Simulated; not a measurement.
## Run report: C$_{2}$H$_{6}$Cl$_{2}$Ga, nudged elastic band

System: C$_{2}$H$_{6}$Cl$_{2}$Ga, multiplicity 2.
Method: UKS PBE/def2-SVP.

It belongs to a series of runs on one base structure; here: band between the two ends. Figures and captions count atoms from 1; the log counts them from 0 in places.

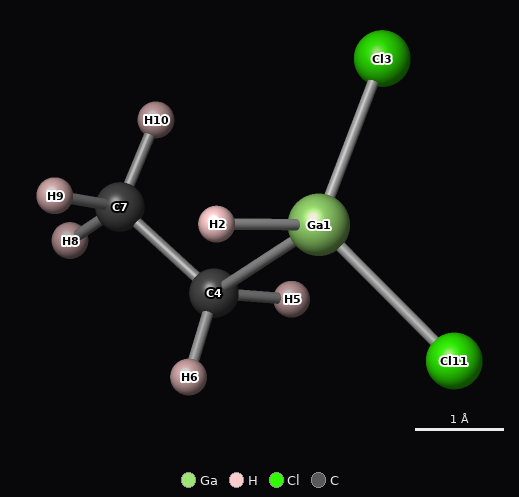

The structure as given in the input (ball-and-stick view, seen at an oblique angle; atoms are numbered from 1 in the order of the input). Sticks mark near contacts. Bond lengths as drawn: Cl–Ga 2.18 to 2.19 Å, C–C 1.49 Å, C–Ga 2.33 Å, C–H 1.10 to 1.12 Å and Ga–H 1.57 Å.

Results in brief

```json
{"quantity": "outcome", "value": "converged"}
{"quantity": "highest image above the start", "value": "0.772 eV"}
{"quantity": "highest image above the end", "value": "0.170 eV"}
{"quantity": "hardware", "value": "4 threads of Arm Neoverse V2, 24 GiB of memory available, shared host"}
{"quantity": "wall time", "value": "3.3 min (CPU time 13 min)"}
{"quantity": "peak memory", "value": "0.26 GiB"}
```

Remarks

Whether the highest image is a saddle point, and of what order, was not checked.

Input
```yaml
crystal:
  periodic: [false, false, false]
  atoms:
    - { symbol: Ga, position_ang: [0.206573, 0.145586, 0.449084] }
    - { symbol: H, position_ang: [0.37382, 1.701499, 0.276595] }
    - { symbol: Cl, position_ang: [1.537469, -1.217518, -0.627317] }
    - { symbol: C, position_ang: [-1.7209, -0.158116, -0.822389] }
    - { symbol: H, position_ang: [-1.8258, -1.23045, -0.578767] }
    - { symbol: H, position_ang: [-2.340721, 0.514804, -0.202001] }
    - { symbol: C, position_ang: [-1.44218, 0.226733, -2.233818] }
    - { symbol: H, position_ang: [-2.372842, 0.077288, -2.836852] }
    - { symbol: H, position_ang: [-1.166621, 1.294862, -2.340947] }
    - { symbol: H, position_ang: [-0.654265, -0.401218, -2.693076] }
    - { symbol: Cl, position_ang: [-0.515033, -0.675067, 2.339787] }
magnetization:
  spin_polarized: true
  initial_magnetization: 1
basis:
  gaussian: { orbitals: def2-SVP }
hamiltonian:
  xc: pbe
neb:
  order_check: false
  images: 7
  f_tol: 0.03
  max_iterations: 60
  final_atoms:
    - { symbol: Ga, position_ang: [0.20553694, 0.62616535, -0.13557056] }
    - { symbol: H, position_ang: [0.31405734, 0.37408789, 2.3504307] }
    - { symbol: Cl, position_ang: [1.88586285, -0.44597656, -1.10118445] }
    - { symbol: C, position_ang: [-1.63222825, 0.28006867, -0.97093104] }
    - { symbol: H, position_ang: [-1.99960816, -0.5763272, -0.36508847] }
    - { symbol: H, position_ang: [-2.26492716, 1.15789339, -0.73043159] }
    - { symbol: C, position_ang: [-1.56263631, -0.02950701, -2.46223717] }
    - { symbol: H, position_ang: [-2.56731805, -0.30314156, -2.85446114] }
    - { symbol: H, position_ang: [-1.21079009, 0.83982978, -3.05413313] }
    - { symbol: H, position_ang: [-0.87874966, -0.87379836, -2.67972755] }
    - { symbol: Cl, position_ang: [-0.20969946, -0.77089141, 2.7336334] }
  initial_path:
    images:
      - { positions_ang: [[0.206573, 0.145586, 0.449084], [0.37382, 1.701499, 0.276595], [1.537469, -1.217518, -0.627317], [-1.7209, -0.158116, -0.822389], [-1.8258, -1.23045, -0.578767], [-2.340721, 0.514804, -0.202001], [-1.44218, 0.226733, -2.233818], [-2.372842, 0.077288, -2.836852], [-1.166621, 1.294862, -2.340947], [-0.654265, -0.401218, -2.693076], [-0.515033, -0.675067, 2.339787]] }
      - { positions_ang: [[0.1603624, 0.0938481, 0.32979256], [0.30023089, 1.26484387, 0.65517869], [1.63294958, -0.9680614, -0.77236417], [-1.72030737, -0.10335815, -0.85791131], [-1.95442659, -1.12832462, -0.61095905], [-2.31651445, 0.63283396, -0.31412758], [-1.45296853, 0.19401536, -2.29188924], [-2.38914797, 0.02849115, -2.87615395], [-1.15423062, 1.24631321, -2.44586357], [-0.67328217, -0.46834417, -2.70524932], [-0.35316517, -0.51385431, 2.61984595]] }
      - { positions_ang: [[0.1141518, 0.04211021, 0.21050111], [0.22664178, 0.82818874, 1.03376239], [1.72843015, -0.7186048, -0.91741134], [-1.71971474, -0.04860029, -0.89343362], [-2.08305318, -1.02619925, -0.64315111], [-2.2923079, 0.75086392, -0.42625415], [-1.46375706, 0.16129772, -2.34996048], [-2.40545394, -0.0203057, -2.91545591], [-1.14184024, 1.19776442, -2.55078015], [-0.69229934, -0.53547033, -2.71742264], [-0.19129734, -0.35264163, 2.8999049]] }
      - { positions_ang: [[0.0679412, -0.00962769, 0.09120967], [0.15305267, 0.39153361, 1.41234608], [1.82391073, -0.4691482, -1.06245851], [-1.7191221, 0.00615756, -0.92895593], [-2.21167977, -0.92407387, -0.67534316], [-2.26810135, 0.86889387, -0.53838073], [-1.47454558, 0.12858008, -2.40803173], [-2.4217599, -0.06910255, -2.95475786], [-1.12944986, 1.14921563, -2.65569672], [-0.71131652, -0.6025965, -2.72959596], [-0.02942952, -0.19142894, 3.17996385]] }
      - { positions_ang: [[0.0217306, -0.06136559, -0.02808178], [0.07946356, -0.04512152, 1.79092978], [1.91939131, -0.2196916, -1.20750568], [-1.71852947, 0.06091542, -0.96447823], [-2.34030636, -0.8219485, -0.70753522], [-2.2438948, 0.98692383, -0.6505073], [-1.48533411, 0.09586244, -2.46610297], [-2.43806587, -0.1178994, -2.99405982], [-1.11705948, 1.10066684, -2.7606133], [-0.73033369, -0.66972267, -2.74176927], [0.13243831, -0.03021625, 3.4600228]] }
      - { positions_ang: [[0.06768219, 0.11051715, -0.05495397], [0.13811201, 0.05968083, 1.93080501], [1.91100919, -0.27626284, -1.18092538], [-1.69695417, 0.11570373, -0.96609144], [-2.25513181, -0.76054317, -0.62192353], [-2.24915289, 1.02966622, -0.67048837], [-1.50465966, 0.06452007, -2.46513652], [-2.47037892, -0.16420994, -2.95916015], [-1.14049213, 1.03545757, -2.83399326], [-0.76743768, -0.72074159, -2.72625884], [0.04690387, -0.21538504, 3.27842545]] }
      - { positions_ang: [[0.11363377, 0.28239988, -0.08182617], [0.19676045, 0.16448318, 2.07068024], [1.90262708, -0.33283408, -1.15434507], [-1.67537886, 0.17049205, -0.96770464], [-2.16995726, -0.69913785, -0.53631184], [-2.25441098, 1.07240861, -0.69046944], [-1.52398521, 0.03317771, -2.46417007], [-2.50269196, -0.21052048, -2.92426048], [-1.16392479, 0.97024831, -2.90737322], [-0.80454168, -0.77176051, -2.71074841], [-0.03863057, -0.40055383, 3.0968281]] }
      - { positions_ang: [[0.15958536, 0.45428262, -0.10869837], [0.2554089, 0.26928554, 2.21055547], [1.89424496, -0.38940532, -1.12776476], [-1.65380356, 0.22528036, -0.96931784], [-2.08478271, -0.63773252, -0.45070016], [-2.25966907, 1.115151, -0.71045052], [-1.54331076, 0.00183535, -2.46320362], [-2.53500501, -0.25683102, -2.88936081], [-1.18735744, 0.90503905, -2.98075317], [-0.84164567, -0.82277944, -2.69523798], [-0.12416501, -0.58572262, 2.91523075]] }
      - { positions_ang: [[0.20553694, 0.62616535, -0.13557056], [0.31405734, 0.37408789, 2.3504307], [1.88586285, -0.44597656, -1.10118445], [-1.63222825, 0.28006867, -0.97093104], [-1.99960816, -0.5763272, -0.36508847], [-2.26492716, 1.15789339, -0.73043159], [-1.56263631, -0.02950701, -2.46223717], [-2.56731805, -0.30314156, -2.85446114], [-1.21079009, 0.83982978, -3.05413313], [-0.87874966, -0.87379836, -2.67972755], [-0.20969946, -0.77089141, 2.7336334]] }
```

Run as:
```bash
dft run input.yaml --threads 4 --pin off --max-ram 5120MiB --backend cpu --events-out ev --progress --plain --runs-dir out
```

What the program printed
```
Engine: dft, aarch64-unknown-linux-gnu
Functional definition: PBE
  parameter kappa = 0.804
  parameter beta = 0.06672455060314922
  exchange = pbe_x(kappa = kappa, mu = beta*pi^2/3)
  correlation = pbe_c(beta = beta)
1409 factors; their error is unknown
mean field evaluation 1: about -79542.9834 eV, gradient 5.1e1 eV
mean field evaluation 2: about -79423.8137 eV, gradient 1.2e2 eV
mean field evaluation 4: about -79558.3053 eV, gradient 1.1e1 eV
mean field evaluation 8: about -79559.2854 eV, gradient 2.4e-1 eV
mean field evaluation 16: about -79559.2211 eV, gradient 1.5e-3 eV
mean field evaluation 32: about -79558.7715 eV, gradient 7.3e0 eV
mean field -79559.22107935 eV, -2923.7474474892 hartree, gradient 1.3e-5 eV, S^2 0.752600; 3 other end points of the search recorded, 0 dependent functions left out
the calculation of the forces begins
reference -79559.22112082 eV, -2923.7474490132 hartree; 42, 41 occupied and 84, 85 virtual orbitals, 1409 factors
1409 factors; their error is unknown
mean field -79558.61835079 eV, -2923.7252976232 hartree, gradient 1.8e-5 eV, S^2 0.752386; 0 other end points of the search recorded, 0 dependent functions left out
[... from here on the field's lines of each further geometry are left out, up to the last ...]
NEB iter   1: max|band force component| = 1.173e1 eV/Å  barrier→ = 3.8380 eV  barrier← = 3.2352 eV  Δτ_max = 0.2000 Å  (547 SCF iters)
NEB iter   2: max|band force component| = 5.236e0 eV/Å  barrier→ = 1.7990 eV  barrier← = 1.1962 eV  Δτ_max = 0.2000 Å  (240 SCF iters)
NEB iter   3: max|band force component| = 2.455e0 eV/Å  barrier→ = 0.9391 eV  barrier← = 0.3363 eV  Δτ_max = 0.2000 Å  (245 SCF iters)
NEB iter   4: max|band force component| = 1.224e0 eV/Å  barrier→ = 0.8043 eV  barrier← = 0.2015 eV  Δτ_max = 0.2000 Å  (233 SCF iters)
NEB iter   5: max|band force component| = 5.076e-1 eV/Å  barrier→ = 0.8013 eV  barrier← = 0.1986 eV  Δτ_max = 0.2000 Å  (234 SCF iters)
NEB iter   6: max|band force component| = 6.551e-1 eV/Å  barrier→ = 0.8176 eV  barrier← = 0.2149 eV  Δτ_max = 0.1016 Å  (235 SCF iters)
NEB iter   7: max|band force component| = 5.895e-1 eV/Å  barrier→ = 0.7298 eV  barrier← = 0.1271 eV  CI = image 3  Δτ_max = 0.1008 Å  (231 SCF iters)
NEB iter   8: max|band force component| = 4.140e-1 eV/Å  barrier→ = 0.7551 eV  barrier← = 0.1524 eV  CI = image 3  Δτ_max = 0.2000 Å  (228 SCF iters)
NEB iter   9: max|band force component| = 5.303e-1 eV/Å  barrier→ = 0.7791 eV  barrier← = 0.1764 eV  CI = image 3  Δτ_max = 0.1007 Å  (233 SCF iters)
NEB iter  10: max|band force component| = 1.855e-1 eV/Å  barrier→ = 0.7731 eV  barrier← = 0.1704 eV  CI = image 3  Δτ_max = 0.0445 Å  (228 SCF iters)
NEB iter  11: max|band force component| = 4.758e-2 eV/Å  barrier→ = 0.7726 eV  barrier← = 0.1699 eV  CI = image 3  Δτ_max = 0.0359 Å  (231 SCF iters)
the calculation of the forces begins
reference -79558.61727898 eV, -2923.7252582348 hartree; 42, 41 occupied and 84, 85 virtual orbitals, 1409 factors
1409 factors; their error is unknown
mean field evaluation 992: about -79558.5128 eV, gradient 9.2e-1 eV
mean field -79558.44863927 eV, -2923.7190608399 hartree, gradient 2.1e-5 eV, S^2 0.751205; 1 other end points of the search recorded, 0 dependent functions left out
the calculation of the forces begins
reference -79558.44867960 eV, -2923.7190623218 hartree; 42, 41 occupied and 84, 85 virtual orbitals, 1409 factors
NEB iter  12: max|band force component| = 2.816e-2 eV/Å  barrier→ = 0.7724 eV  barrier← = 0.1697 eV  CI = image 3  Δτ_max = 0.0000 Å  (544 SCF iters)
```

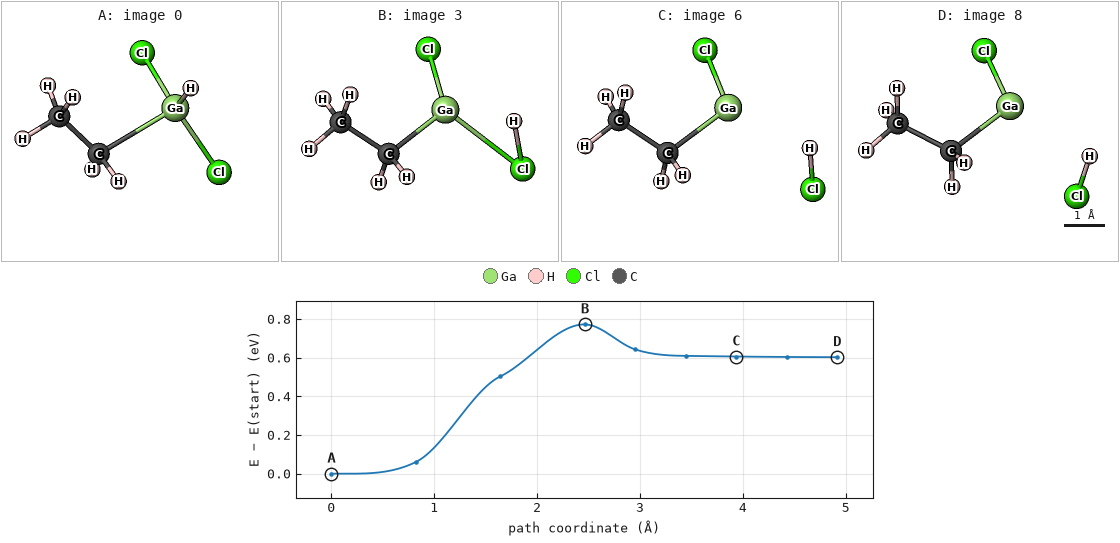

Images of the last band (counted from 0; ball-and-stick, seen at a tilt) above the energy along the path; the line is a cubic interpolation that uses the forces. The highest image is number 3, 0.772 eV above the start and 0.170 eV above the end (the climbing image); the end lies 0.603 eV above the start. The path is 4.92 Å long. The band converged in 12 iterations.

```
Total energy: -79558.44867960 eV, -2923.7190623218 hartree
Atom 0 at     0.104442     0.138406     0.043817 Å, force     0.010474     0.000043    -0.002069 eV/Å
Atom 1 at     0.321548     0.852246     1.658690 Å, force    -0.004813    -0.006523     0.001819 eV/Å
Atom 2 at     1.910115    -0.858131    -0.677896 Å, force    -0.003399     0.002109     0.000454 eV/Å
Atom 3 at    -1.640483    -0.024191    -0.908688 Å, force    -0.006255     0.008091    -0.022044 eV/Å
Atom 4 at    -1.984929    -1.048197    -0.646574 Å, force     0.000029    -0.004713     0.003166 eV/Å
Atom 5 at    -2.341115     0.688762    -0.428916 Å, force     0.001002     0.001317     0.001301 eV/Å
Atom 6 at    -1.538092     0.178296    -2.421618 Å, force     0.010276     0.002157     0.016089 eV/Å
Atom 7 at    -2.522579     0.014530    -2.909752 Å, force    -0.003800    -0.002507     0.000583 eV/Å
Atom 8 at    -1.213770     1.206218    -2.683656 Å, force    -0.002338    -0.002689    -0.000484 eV/Å
Atom 9 at    -0.818266    -0.524269    -2.888167 Å, force    -0.002392    -0.000320    -0.000513 eV/Å
Atom 10 at    -0.197372    -0.345266     2.593058 Å, force     0.001216     0.003034     0.001697 eV/Å
Dipole moment:    -0.455753     0.244494    -0.259974 e Å
this run last wrote the band of iteration 12 to [file]
```

The last band as extended XYZ (Å, eV, eV/Å)
```
11
Properties=species:S:1:pos:R:3:forces:R:3 image=0 energy=-79559.22108
Ga    0.2066    0.1456    0.4491    0.0035   0.0025   0.0045
H     0.3738    1.7015    0.2766   -0.0017  -0.0076  -0.0037
Cl    1.5375   -1.2175   -0.6273    0.0014  -0.0005  -0.0149
C    -1.7209   -0.1581   -0.8224    0.0215  -0.0024  -0.0058
H    -1.8258   -1.2305   -0.5788   -0.0003   0.0026  -0.0024
H    -2.3407    0.5148   -0.2020   -0.0023  -0.0040  -0.0024
C    -1.4422    0.2267   -2.2338   -0.0204   0.0045   0.0172
H    -2.3728    0.0773   -2.8369    0.0083   0.0033  -0.0104
H    -1.1666    1.2949   -2.3409   -0.0040   0.0075   0.0024
H    -0.6543   -0.4012   -2.6931    0.0032  -0.0123   0.0038
Cl   -0.5150   -0.6751    2.3398   -0.0090   0.0064   0.0116
11
Properties=species:S:1:pos:R:3:forces:R:3 image=1 energy=-79559.16074
Ga    0.1900    0.1159    0.5036    0.0846   0.0876   0.1135
H     0.2809    1.6705    0.7154   -0.0393   0.1423  -0.2098
Cl    1.6812   -0.9292   -0.7082   -0.0850  -0.0354  -0.0410
C    -1.7128   -0.0472   -0.8525   -0.0301  -0.0071   0.0022
H    -1.9539   -1.0667   -0.5003    0.0493  -0.0261   0.0393
H    -2.2610    0.7521   -0.3210    0.0305   0.0066   0.0368
C    -1.4607    0.1398   -2.3094    0.0221   0.0071   0.0298
H    -2.4325    0.0038   -2.8492    0.0228   0.0038   0.0058
H    -1.1056    1.1577   -2.5662    0.0200   0.0019   0.0384
H    -0.7576   -0.6080   -2.7243    0.0194  -0.0049   0.0299
Cl   -0.3885   -0.9103    2.3424   -0.0944  -0.1757  -0.0448
11
Properties=species:S:1:pos:R:3:forces:R:3 image=2 energy=-79558.71760
Ga    0.0235   -0.0519    0.2557   -0.0264  -0.0708   0.0766
H     0.3335    1.3351    1.1793   -0.0050   0.1545  -0.1646
Cl    1.8621   -0.8381   -0.6280   -0.0216   0.0142   0.0179
C    -1.6553   -0.0282   -0.8581    0.0206  -0.0120   0.0389
H    -2.0536   -1.0364   -0.6057   -0.0326   0.0007   0.0025
H    -2.3272    0.7212   -0.3952   -0.0067   0.0087   0.0112
C    -1.4936    0.1602   -2.3608    0.0099   0.0042   0.0334
H    -2.4725    0.0116   -2.8701    0.0197   0.0086   0.0045
H    -1.1481    1.1794   -2.6268    0.0253   0.0062   0.0252
H    -0.7819   -0.5634   -2.8053    0.0201   0.0005   0.0175
Cl   -0.2075   -0.6110    2.4453   -0.0034  -0.1146  -0.0630
11
Properties=species:S:1:pos:R:3:forces:R:3 image=3 energy=-79558.44864
Ga    0.1044    0.1384    0.0438    0.0105   0.0000  -0.0021
H     0.3215    0.8522    1.6587   -0.0048  -0.0065   0.0018
Cl    1.9101   -0.8581   -0.6779   -0.0034   0.0021   0.0005
C    -1.6405   -0.0242   -0.9087   -0.0063   0.0081  -0.0220
H    -1.9849   -1.0482   -0.6466    0.0000  -0.0047   0.0032
H    -2.3411    0.6888   -0.4289    0.0010   0.0013   0.0013
C    -1.5381    0.1783   -2.4216    0.0103   0.0022   0.0161
H    -2.5226    0.0145   -2.9098   -0.0038  -0.0025   0.0006
H    -1.2138    1.2062   -2.6837   -0.0023  -0.0027  -0.0005
H    -0.8183   -0.5243   -2.8882   -0.0024  -0.0003  -0.0005
Cl   -0.1974   -0.3453    2.5931    0.0012   0.0030   0.0017
11
Properties=species:S:1:pos:R:3:forces:R:3 image=4 energy=-79558.57853
Ga    0.1856    0.2906   -0.1029    0.0329   0.0670  -0.0568
H     0.2721    0.6864    1.9598   -0.0162  -0.0543   0.1134
Cl    1.8907   -0.9292   -0.7822   -0.0078  -0.0324  -0.0396
C    -1.6316   -0.0144   -0.9495    0.0064  -0.0106  -0.0219
H    -1.9066   -1.0524   -0.6637    0.0288   0.0016   0.0017
H    -2.3387    0.6782   -0.4508    0.0000   0.0017  -0.0122
C    -1.5584    0.1869   -2.4613   -0.0127   0.0055  -0.0134
H    -2.5482    0.0130   -2.9362   -0.0091  -0.0087  -0.0103
H    -1.2503    1.2193   -2.7278   -0.0147  -0.0040  -0.0214
H    -0.8365   -0.5080   -2.9362   -0.0094  -0.0011  -0.0133
Cl   -0.1987   -0.2921    2.7812    0.0018   0.0354   0.0737
11
Properties=species:S:1:pos:R:3:forces:R:3 image=5 energy=-79558.61157
Ga    0.1878    0.2959   -0.1193    0.0086   0.0006   0.0000
H     0.3462    0.5910    2.1919   -0.0041  -0.0067   0.0066
Cl    1.8114   -0.9581   -0.9426   -0.0003   0.0034  -0.0023
C    -1.6343    0.0168   -1.0016   -0.0156   0.0067  -0.0284
H    -1.8863   -1.0229   -0.6992    0.0018   0.0030   0.0020
H    -2.3502    0.7046   -0.5099    0.0026   0.0013   0.0020
C    -1.5715    0.1922   -2.5173    0.0053  -0.0032   0.0191
H    -2.5565   -0.0372   -2.9804   -0.0014  -0.0003   0.0026
H    -1.3145    1.2315   -2.8090   -0.0011  -0.0054   0.0004
H    -0.8245   -0.4811   -2.9842    0.0025  -0.0015   0.0055
Cl   -0.1280   -0.2543    3.1019    0.0018   0.0022  -0.0074
11
Properties=species:S:1:pos:R:3:forces:R:3 image=6 energy=-79558.61497
Ga    0.1819    0.4186   -0.1163   -0.0026   0.0014  -0.0004
H     0.3345    0.5320    2.2412   -0.0040  -0.0050   0.0050
Cl    1.8334   -0.7625   -0.9938    0.0013   0.0015  -0.0029
C    -1.6421    0.1024   -0.9874    0.0066  -0.0032  -0.0006
H    -1.9251   -0.8914   -0.5761    0.0011   0.0076  -0.0022
H    -2.3408    0.8570   -0.5749   -0.0002  -0.0006  -0.0014
C    -1.5630    0.1134   -2.5109   -0.0024  -0.0016   0.0000
H    -2.5452   -0.1567   -2.9582   -0.0004   0.0018   0.0036
H    -1.2931    1.1134   -2.9087    0.0011  -0.0048  -0.0004
H    -0.8156   -0.6106   -2.8937   -0.0013   0.0005   0.0036
Cl   -0.1456   -0.4373    3.0089    0.0009   0.0023  -0.0044
11
Properties=species:S:1:pos:R:3:forces:R:3 image=7 energy=-79558.61724
Ga    0.1963    0.5244   -0.1244    0.0026   0.0018  -0.0021
H     0.3140    0.4576    2.2860    0.0055   0.0109  -0.0043
Cl    1.8636   -0.5960   -1.0542   -0.0006   0.0015   0.0007
C    -1.6349    0.1909   -0.9747   -0.0009  -0.0007  -0.0007
H    -1.9587   -0.7405   -0.4608    0.0004   0.0017  -0.0011
H    -2.3024    1.0112   -0.6429    0.0005  -0.0005  -0.0001
C    -1.5613    0.0404   -2.4906    0.0001   0.0005   0.0011
H    -2.5549   -0.2373   -2.9070    0.0006   0.0003   0.0007
H    -1.2549    0.9825   -2.9898   -0.0001  -0.0022  -0.0008
H    -0.8414   -0.7453   -2.7957   -0.0018  -0.0005   0.0018
Cl   -0.1859   -0.6095    2.8844   -0.0064  -0.0129   0.0048
11
Properties=species:S:1:pos:R:3:forces:R:3 image=8 energy=-79558.61835
Ga    0.2055    0.6262   -0.1356   -0.0047   0.0104  -0.0003
H     0.3141    0.3741    2.3504    0.0045   0.0089  -0.0006
Cl    1.8859   -0.4460   -1.1012    0.0027  -0.0043  -0.0029
C    -1.6322    0.2801   -0.9709    0.0039  -0.0067  -0.0064
H    -1.9996   -0.5763   -0.3651   -0.0026  -0.0046   0.0035
H    -2.2649    1.1579   -0.7304   -0.0009   0.0081   0.0036
C    -1.5626   -0.0295   -2.4622   -0.0035   0.0008   0.0039
H    -2.5673   -0.3031   -2.8545   -0.0003   0.0004  -0.0006
H    -1.2108    0.8398   -3.0541    0.0004   0.0044  -0.0027
H    -0.8788   -0.8738   -2.6797    0.0050  -0.0065  -0.0015
Cl   -0.2097   -0.7709    2.7336   -0.0046  -0.0109   0.0039
```
